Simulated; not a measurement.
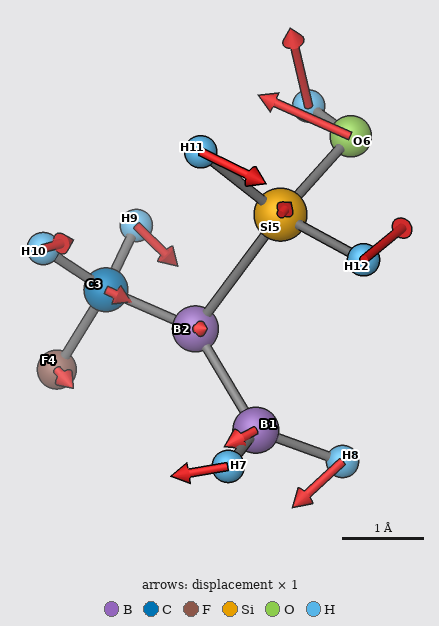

This is a relaxation of CH7B2FOSi. The starting structure is drawn; red arrows show the displacements, at their true length. The two geometries are superimposed by the best rigid fit.

A ball-and-stick model, seen from a free direction.

The start comes from PBE-D4/def2-SVP.

These are results of RKS PBE0-D4/def2-TZVP, not measurements.

The input:
```yaml
crystal:
  periodic: [false, false, false]
  atoms:
    - {symbol: B, position_ang: [-1.654809, -0.896157, 0.425146]}
    - {symbol: B, position_ang: [-0.127685, -0.432605, 0.488356]}
    - {symbol: C, position_ang: [1.196776, -0.458043, 1.301916]}
    - {symbol: F, position_ang: [1.114421, -1.022393, 2.570348]}
    - {symbol: Si, position_ang: [-0.134191, 0.507743, -1.358076]}
    - {symbol: O, position_ang: [0.175416, 2.157111, -1.138976]}
    - {symbol: H, position_ang: [-1.974001, -1.909464, -0.180943]}
    - {symbol: H, position_ang: [-2.567668, -0.149118, 0.740415]}
    - {symbol: H, position_ang: [1.639538, 0.566158, 1.393175]}
    - {symbol: H, position_ang: [1.942610, -1.034269, 0.693210]}
    - {symbol: H, position_ang: [0.893067, -0.179057, -2.233167]}
    - {symbol: H, position_ang: [-1.445476, 0.457345, -2.083001]}
    - {symbol: H, position_ang: [0.962301, 2.357949, -0.603405]}
basis:
  gaussian: {orbitals: def2-TZVP}
hamiltonian: {xc: pbe0, dispersion: d4}
relax: {f_tol: 0.005, max_steps: 150}
```

Command:
```bash
dft run in.yaml --threads 4 --pin off --events-out ev --progress --plain --max-ram 10444MiB
```

> What happened in the run?

The energy falls by 15.5 kJ/mol in 63 accepted moves (73 points after the start). Largest force component: 0.82 eV/Å at the start, 0.0027 eV/Å at the end. The line search rejected the trial steps at points 4, 12, 31, 41, 43, 48, 54, 57 and more of the run, counted from 0. H12 moves most after the best rigid fit: 1.44 Å. Largest moves by element: H 1.44 Å, O 1.27 Å, B 0.49 Å, F 0.38 Å, C 0.37 Å, Si 0.30 Å. Among the contacts that change: B2–Si5 2.072 → 2.020 Å, Si5–O6 1.692 → 1.657 Å, B1–B2 1.597 → 1.628 Å, B1–H7 1.223 → 1.199 Å. Among the angles between lasting bonds that change: B1–B2–Si5 95.4° → 120.2°, B1–B2–C3 146.2° → 124.9°, O6–Si5–H12 104.8° → 110.7°. Among other motions, groups turn about Si5–O6 by about 130°, B2–Si5 by about 60°.

Run time: the PBE0-D4/def2-TZVP relaxation behind this (13 atoms in its input) took 6 min of wall time on 4 threads of Arm Neoverse V1. The host was shared with other jobs. The program was a development build.
